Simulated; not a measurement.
Ag: single-point calculation

The run: single-point calculation of Ag (Fm-3m, 1 atom in the cell). Method and program: DFT, LDA, all-electron datasets made for the crystal.

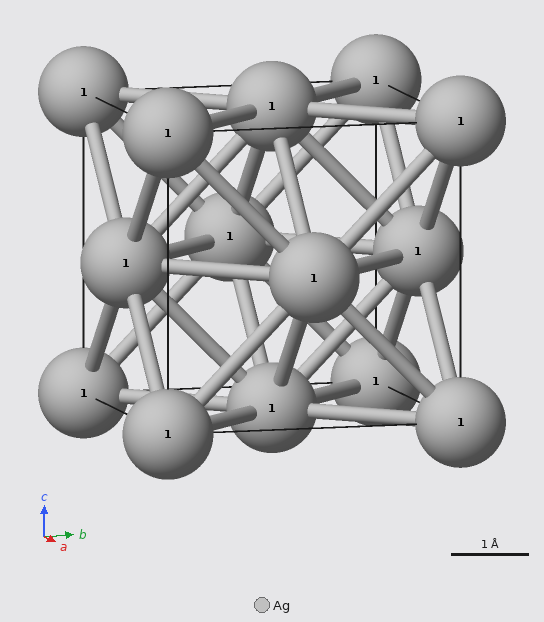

**Figure 1.** The structure as given in the input (ball-and-stick view of the cell 4 times as large as that of the calculation, set on its symmetry axes, seen slightly off an axis; atoms are numbered from 1 in the order of the input).

**The input**
```yaml
crystal:
  lattice:
    - [0.0, 2.000955287, 2.000955287]
    - [2.000955287, 0.0, 2.000955287]
    - [2.000955287, 2.000955287, 0.0]
  atoms:
    - { symbol: Ag, position: [0.0, 0.0, 0.0] }
kpoints:
  Mp_grid: { grid: [18, 18, 18] }
scf:
  occupations: { method: fermi_dirac, width: 0.08 }
  max_iter: 50
hamiltonian:
  xc: lda
  pseudopotentials: { kind: all_electron, datasets: crystal }
output:
  forces: true
  stress: true
  eigenvalues: true
```

Machine: 1 thread of Arm Neoverse V1, 112 GiB of memory available, shared host.

Launch command:
```bash
dft run input.yaml --threads 1 --pin off --max-ram 2048MiB --backend cpu --events-out ev --progress --plain --runs-dir out
```

**Output**
```
Error: YAML parse error: error: line 9 column 3: unknown field `Mp_grid`, expected one of mp_grid, list, band_path, initial_grid, further_shifts
  --> <input>:9:3
   |
 7 |     - { symbol: Ag, position: [0.0, 0.0, 0.0] }
 8 | kpoints:
 9 |   Mp_grid: { grid: [18, 18, 18] }
   |   ^ unknown field `Mp_grid`, expected one of mp_grid, list, band_path, initial_grid, further_shifts
10 | scf:
11 |   occupations: { method: fermi_dirac, width: 0.08 }
   |
```

**What the run reported**

```json
{"quantity": "outcome", "value": "refused by the program"}
{"quantity": "space group (tolerance 0.01 Å)", "value": "Fm-3m (225)"}
```

The input was spoiled on purpose: a misspelt key (`kpoints.mp_grid`). The program refused the input: “YAML parse error: error: line 9 column 3: unknown field `Mp_grid`, expected one of mp_grid, list, band_path, initial_grid, further_shifts --> <input>:9:3 | 7 | - { symbol: Ag, position: [0.0, 0.0, 0.0] } 8 | kpoints: 9 | Mp_grid: { grid: [18, 18, 18] } | ^ unknown field `Mp_grid`, expected one of mp_grid, list, …”

Time and hardware: the run behind this lasted 0.03 s of wall time on one thread of Arm Neoverse V1. The machine was shared with other jobs. The program was a development build.
